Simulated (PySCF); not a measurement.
```xyz
11
charge 1, multiplicity 1
C    -1.5420    0.5859   -0.1601
C    -0.4722   -0.3552    0.0260
C     0.7956    0.0286   -0.3635
C     1.9642   -0.6652   -0.1271
Br    3.5545    0.0932   -0.4308
H    -2.1333    0.0513   -1.0170
H    -1.3961    1.5448   -0.5956
H    -2.3590    0.6259    0.6484
H    -0.7126   -1.2460    0.5098
H     0.8525    0.9979   -0.8862
H     2.0225   -1.7720    0.0984
```

Geometry: a distorted geometry made from a computed GFN2-xTB structure, not a minimum.

Work out the structure from the coordinates.

It has 11 atoms: 4 carbon, 6 hydrogen and 1 bromine (C₄H₆Br⁺). As SMILES it reads `C[CH+]/C=C/Br`. It has no ring. Among its groups: alkene, C–Br bond. Coordination: 1 C tetrahedral; 3 C trigonal planar.

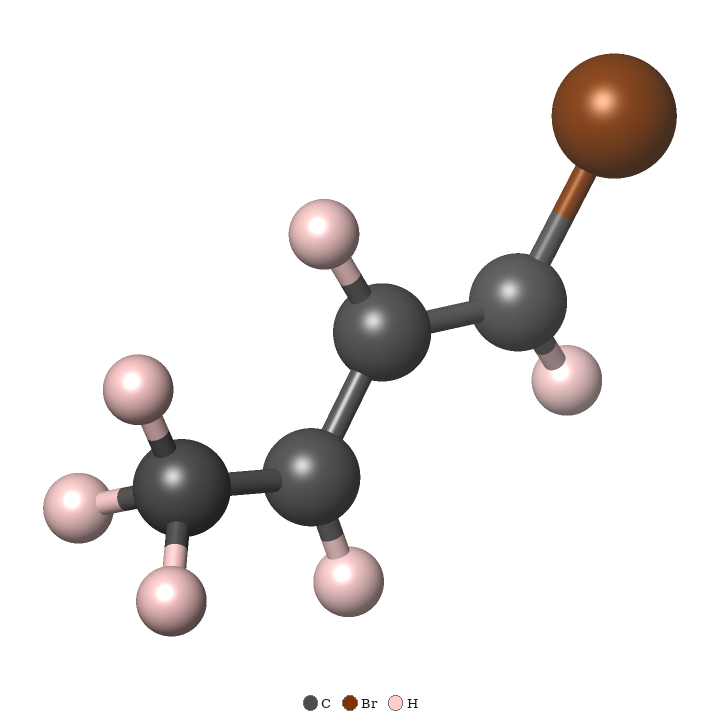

The TDDFT B3LYP/def2-SVPD run behind this (11 atoms in its input) took 16 s of wall time on one thread (processor not recorded).
